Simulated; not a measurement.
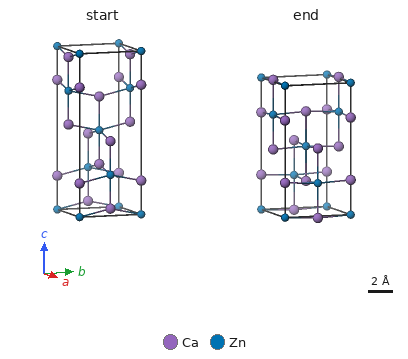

The structure of a crystal of Ca₂Zn (built on the anatase_141 type) (coarse preliminary run) before (left) and after (right) a relaxation, at one scale.

Style: ball-and-stick. Shown: the conventional cell (2 times the calculation's cell), slightly off an axis. Lengths and directions refer to the drawn axes.

Case: anatase type (I4_1/amd, No. 141).

Method: DFT PBE, scalar-relativistic, plane waves, PAW. Settings: plane-wave cutoff 420 eV; k-point mesh 4 × 4 × 4; occupations gaussian; smearing width 0.1 eV; no spin polarisation; cell and atoms relaxed; force threshold 0.04 eV/Å; at most 70 steps.

Question: Summarise the run.

Answer: The largest moves relative to the cell, 0.65 Å, are those of Ca atoms. Zn stays in place. The volume changes by −8.4 %, with a = b 5.634 → 6.002 Å (+6.5 %), c 14.161 → 11.433 Å (−19.3 %). Near-neighbour distances that change, for instance: Ca–Zn 2.883 → 3.005 Å, Ca–Zn 2.926 → 3.016 Å. Among the angles between lasting bonds that change: Ca–Zn–Ca 155.4° → 174.0°, Zn–Ca–Zn 155.4° → 174.0°, Ca–Zn–Ca 77.7° → 93.0°. The space group stays I4_1/amd (No. 141). After 5 accepted moves (6 points after the start) the energy has fallen by 166 meV per atom. Largest force component: 0.52 eV/Å at the start, 0.0076 eV/Å at the end. The pressure goes from 2.16 to 0.14 GPa. At 1 point the geometry stayed and the basis and grid were re-selected for the new cell (energy shift of less than 0.05 meV per atom at most each time). The run took 100 s on 1 thread of Arm Neoverse N1, on a shared host, peak memory 0.48 GiB.
